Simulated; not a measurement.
# C₄H₁₀AlN: what the fields show

Input

```
crystal:
  periodic: [false, false, false]
  atoms:
    - {symbol: C, position_ang: [0.070589, 1.065442, -3.223329]}
    - {symbol: C, position_ang: [0.718682, -0.773679, -1.731960]}
    - {symbol: C, position_ang: [0.864725, -1.100570, -0.228845]}
    - {symbol: C, position_ang: [1.715294, -0.041402, 0.515704]}
    - {symbol: Al, position_ang: [1.138515, 1.567704, -0.474406]}
    - {symbol: N, position_ang: [0.532384, 0.666582, -1.915666]}
    - {symbol: H, position_ang: [-0.921106, 0.615415, -3.473190]}
    - {symbol: H, position_ang: [0.771944, 0.752863, -4.035787]}
    - {symbol: H, position_ang: [-0.036848, 2.167495, -3.284402]}
    - {symbol: H, position_ang: [1.619812, -1.132176, -2.294962]}
    - {symbol: H, position_ang: [-0.146060, -1.338011, -2.157337]}
    - {symbol: H, position_ang: [1.269262, -2.130342, -0.114003]}
    - {symbol: H, position_ang: [-0.154354, -1.114683, 0.217475]}
    - {symbol: H, position_ang: [1.565158, -0.081512, 1.612606]}
    - {symbol: H, position_ang: [2.803068, -0.208849, 0.339884]}
    - {symbol: H, position_ang: [1.156745, 3.159721, -0.349026]}
basis:
  gaussian:
    orbitals: def2-SVPD
output: {forces: true, orbitals: {seedname: orbitals}}
hamiltonian:
  xc: pbe0
```

Launched as:

```sh
dft run input.yaml --threads 4 --pin off --max-ram 7830MiB --events-out events.jsonl --progress --plain --runs-dir runs
```

Geometry: PBE-D3(BJ)/def2-SVP.

These are results of isolated molecule in a Gaussian basis; Kohn-Sham density functional theory, functional PBE0, not measurements.

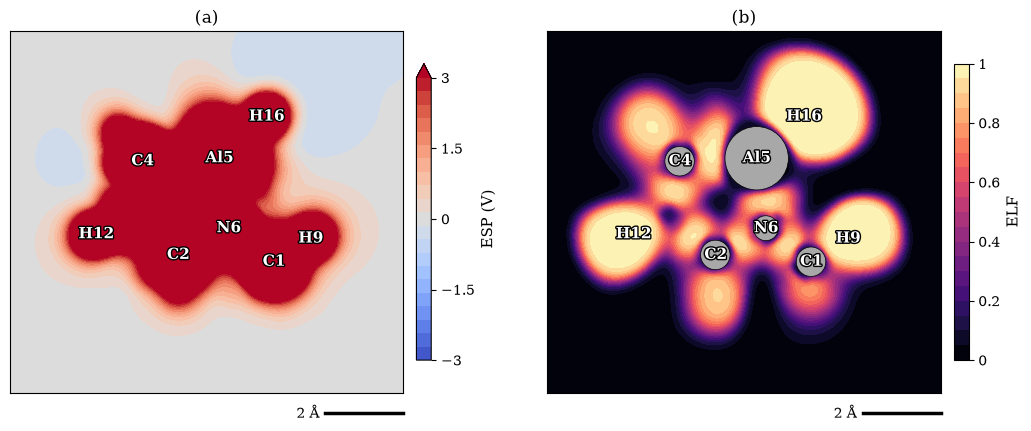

Figure 1. (a) molecular electrostatic potential; (b) ELF on the plane of atoms N6, Al5 and H16. Grey discs cover the atomic cores in the ELF map.

> Read the bonding off the picture.

- The section cuts through C, Al, N and H sites.
- C–N (1.44 Å): the ELF peaks at about 0.95 between the atoms; a shared electron pair.
- Al–N (1.80 Å): the ELF peaks at about 0.90 in the valence shell of N, 0.7 Å from its nucleus, and is about 0.60 at the midpoint.
- C–Al (1.98 Å): the ELF peaks at about 0.95 between the atoms (a shared but strongly polarised pair).
- C–H (1.11 Å): the ELF climbs to about 1 towards the hydrogen, as it does in any bond to H: a covalent bond by its length.
- Al–H (1.60 Å): the ELF climbs to about 1 towards the hydrogen.
- In this plane, outside the dense part of the molecule, the potential is most negative (−0.4 V) near H16.

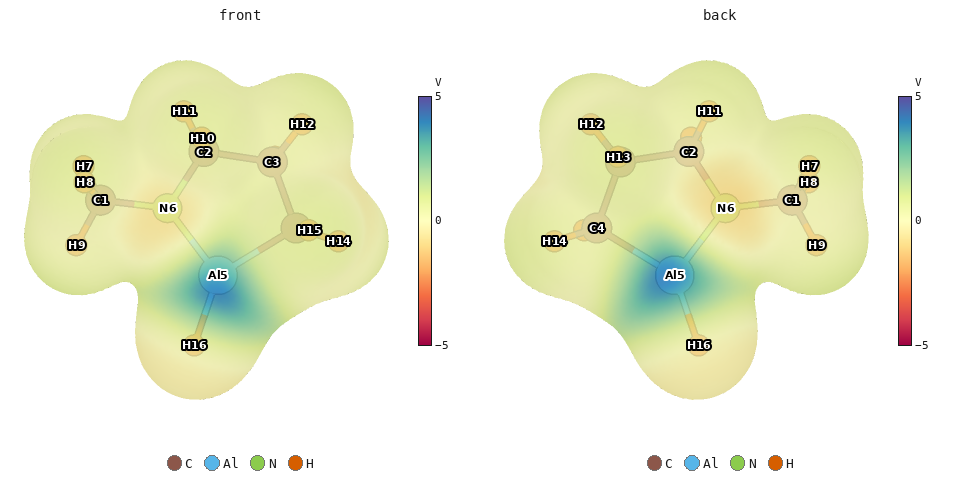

Figure 2. The electrostatic potential painted on the density surface at 0.004 e/bohr³, seen from the front and from behind; red is negative and blue positive.

> Describe the electrostatic potential map.

The most negative region (about −0.9 V) lies over N6, the most positive (about +3.9 V) over Al5.

> What dipole moment does the calculation give?

Its dipole moment is 0.24 D.

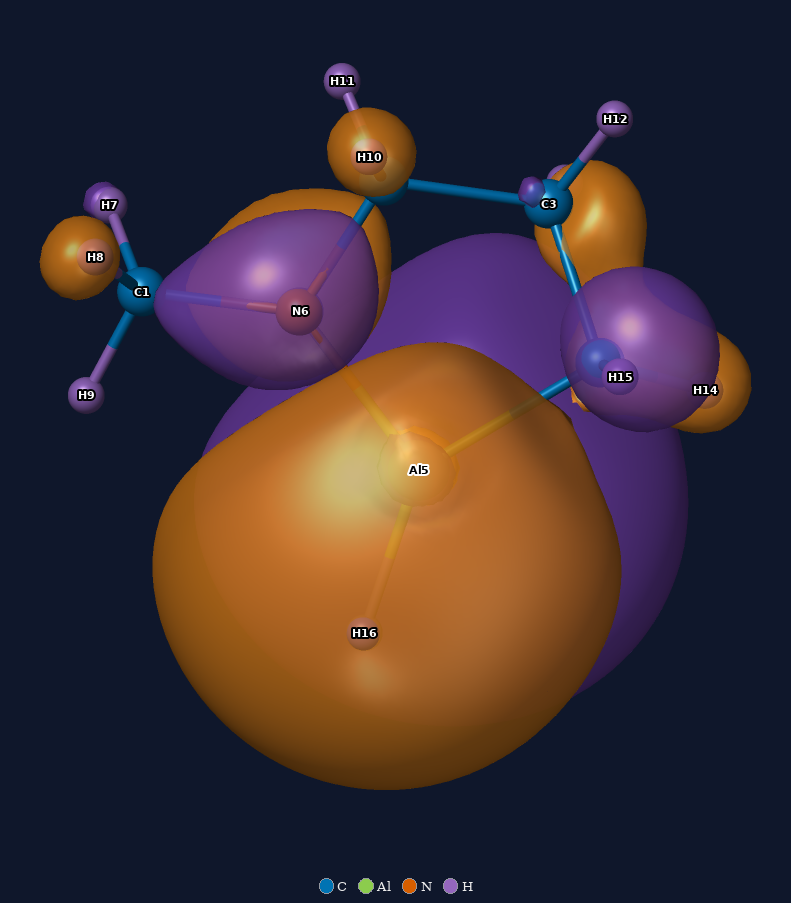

Figure 3. The LUMO at ±0.05 Å⁻³ᐟ² (orange and purple are the two phases), seen across its widest extent.

> Where does this orbital lie, and at what energy?

It lies mainly on Al5 (about 70 %), H16 (about 10 %) and N6 (about 5 %). Its energy is −0.50 eV.

Timing: the run behind this (16 atoms in its input) needed 2.4 s of wall time on 4 threads of Intel Xeon 6975P-C (Granite Rapids). The host was shared with other jobs. The program was a development build.
